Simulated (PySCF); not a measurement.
**C7H5NSi (SMILES C#CC#C/C([SiH3])=C\C#N): density, localisation and related maps**

The calculation's input:

```
{"job": {"kind": "nmr", "xc": "PBE0", "basis": "pcSseg-1"}, "charge": 0, "multiplicity": 1}
C      4.017131     0.154866     1.289543
C      2.870638     0.115337     0.916167
C      1.584419     0.067132     0.501470
C      0.435285     0.047168     0.106761
C     -0.899529    -0.038540    -0.286866
Si    -1.975851    -1.303311     0.639640
C     -1.387955     0.743055    -1.276139
C     -0.600556     1.677627    -1.963602
N      0.043440     2.443686    -2.527628
H      5.015275     0.196089     1.607185
H     -3.319019    -1.219828     0.065360
H     -1.386395    -2.625647     0.432816
H     -1.974460    -0.935403     2.055019
H     -2.423103     0.677295    -1.581892
```

Launched as:

```sh
OMP_NUM_THREADS=1 python probes_run.py task.json out
```

Geometry: GFN2-xTB.

Theory: PBE0/pcSseg-1, SCF density, gas phase, non-relativistic (PySCF).

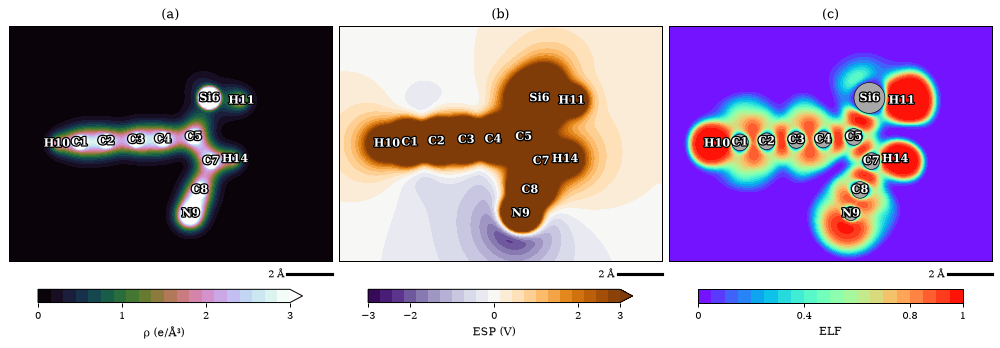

Figure 1. (a) electron density; (b) molecular electrostatic potential; (c) electron localisation function on the plane of atoms C5, Si6 and H11. Grey discs cover the atomic cores in the ELF map.

Question: What do the fields say about this system?

Answer:
- The section cuts through C, Si, N and H sites.
- C–N (1.15 Å): ρ at the midpoint is about 3.5 e/Å³; the ELF peaks at about 0.85 between the atoms (a multiple bond).
- C–C (1.21 Å): ρ is about 2.7 e/Å³ halfway; the ELF peaks at about 0.85 between the atoms (a multiple bond).
- C–Si (1.90 Å): ρ is about 0.9 e/Å³ halfway; the ELF peaks at about 0.95 between the atoms, as expected for a covalent bond.
- C–H (1.05 Å): the density is about 2.2 e/Å³ at the midpoint; the ELF climbs to about 1 towards the hydrogen, as it does in any bond to H; a covalent bond by its length.
- C–C (1.35 Å): ρ is about 2.2 e/Å³ halfway; the ELF peaks at about 0.95 between the atoms, as expected for localised, covalent bonding.
- The ELF also peaks beside N9, away from the bonds: lone-pair regions.
- In this plane, outside the dense part of the molecule, the potential is most negative (−2.2 V) near N9.

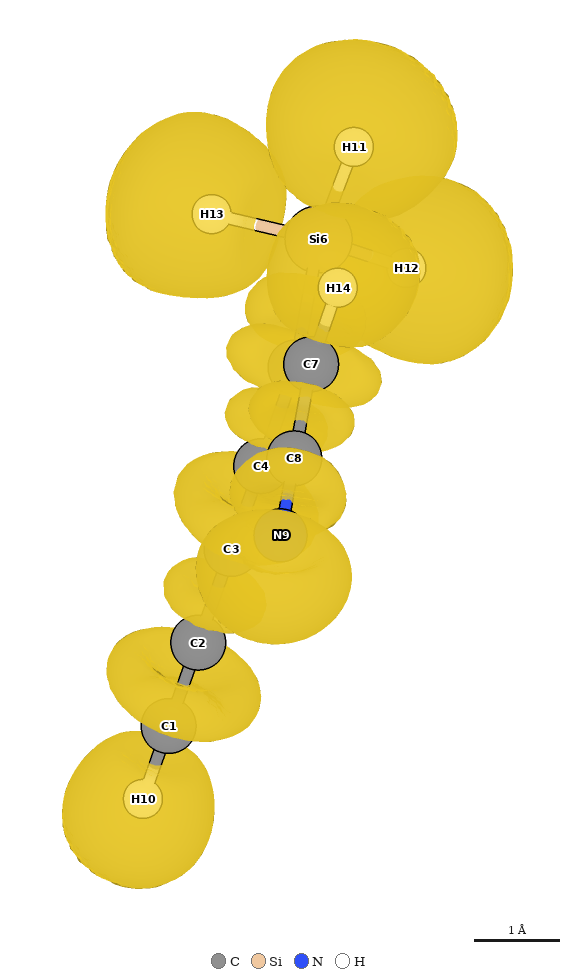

Figure 2. Isosurface of the electron localisation function at 0.8 (yellow), seen at an oblique angle. Only the valence region is drawn (cores and ρ < 0.01 e/Å³ removed).

Question: Describe the localisation domains.

Answer: The ELF exceeds this value in six regions between bonded C–C atoms (shared pairs), one region between bonded C–N atoms (shared pairs), one region between bonded C–Si atoms (shared pairs), five regions around hydrogen nuclei and one lobe on N, pointing away from the bonds (lone pairs).

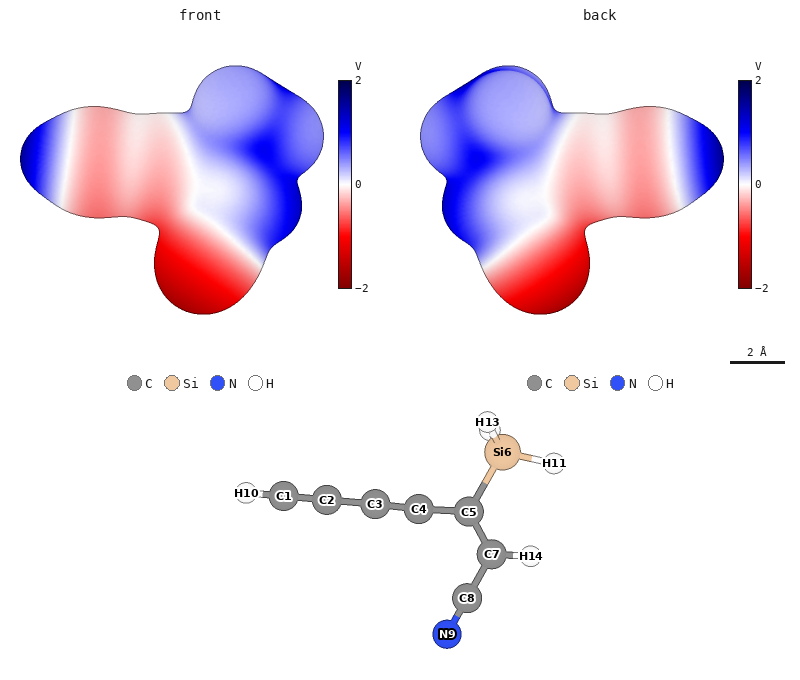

Figure 3. The molecular electrostatic potential painted on the density surface at 0.001 e/bohr³, seen from the front and from behind; the colour scale runs from red (negative) to blue (positive). The bare structure is drawn below in the same view.

Question: Describe the electrostatic potential map.

Answer: The most negative region (about −1.6 V) lies over N9, the most positive (about +1.5 V) over H10. N9 is a likely acceptor of a hydrogen bond.

Cost: the PBE0/pcSseg-1 NMR shielding run behind this (14 atoms in its input) took 73 s of wall time on one thread of Arm Neoverse N1, with a peak memory of 0.82 GiB. The host was shared, so the time is rough.
